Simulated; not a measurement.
System: Li7Bi.

```
CELL_PARAMETERS angstrom
0.00000 6.37701 0.00000
4.40191 0.00000 -4.62559
-5.61953 0.00000 -5.35236
ATOMIC_POSITIONS crystal
Li 0.22713 0.22637 0.75185
Li 0.72713 0.72637 0.25185
Li 0.77278 0.77306 0.75245
Li 0.27278 0.27306 0.25245
Li 0.77287 0.22637 0.75185
Li 0.27287 0.72637 0.25185
Li 0.22722 0.77306 0.75245
Li 0.72722 0.27306 0.25245
Li 0.50000 0.99945 0.50987
Li 0.00000 0.49945 0.00987
Li 0.00000 0.50003 0.51060
Li 0.50000 0.00003 0.01060
Li 0.50000 0.49942 0.94016
Li 0.00000 0.99942 0.44016
Bi 0.50000 0.50000 0.53959
Bi 0.00000 0.00000 0.03959
```

Space group Imm2 (the run itself found Cm); a structure generated by program, which may or may not match a known phase.

Level of theory: DFT r2SCAN, scalar-relativistic, plane waves, PAW.

### What will maps of the valence pseudo-density and electron localisation function show?

Li–Bi (3.11 Å): ρ at the midpoint is about 0.17 e/Å³; the ELF reaches about 0.60 near the midpoint.
Li–Bi (3.20 Å): ρ at the midpoint is about 0.14 e/Å³; the ELF reaches about 0.55 near the midpoint.

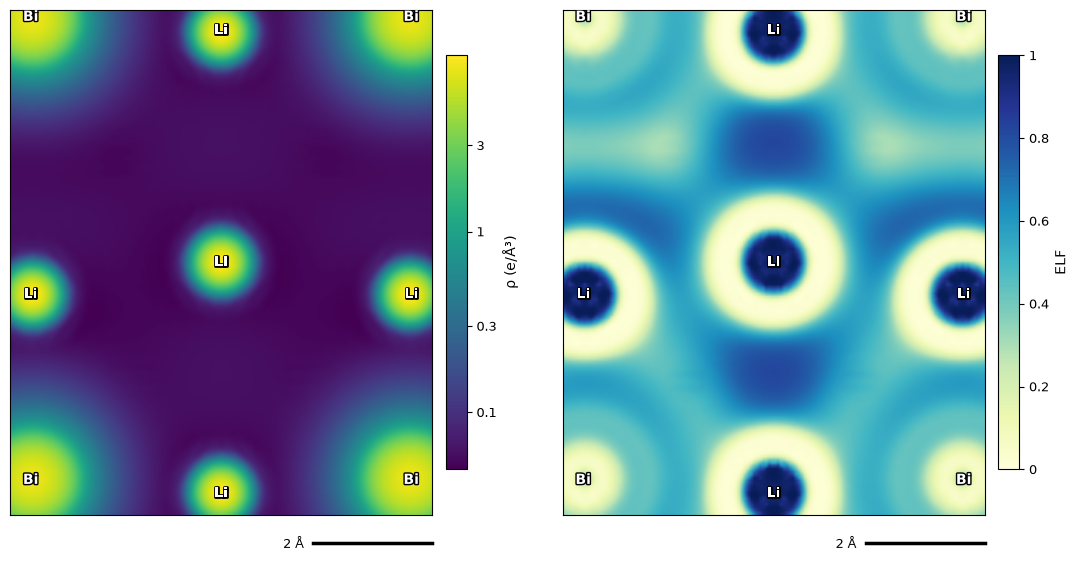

Computed valence pseudo-density and electron localisation function on the (010) plane of the standardised cell, in this order. 

The density is the valence pseudo-density of a PAW calculation; it isn't the true density close to the nuclei.

Timing: the r2SCAN single point behind this (8 atoms in its input) took 2.6 min (wall time) on 4 threads of Arm Neoverse V1, with a peak memory of 1.9 GiB. Command: `dft run input.yaml --threads 4 --pin off --max-ram 8192MiB --backend cpu --events-out ev --progress --plain --runs-dir out`. The host was shared, and the program was a development build.
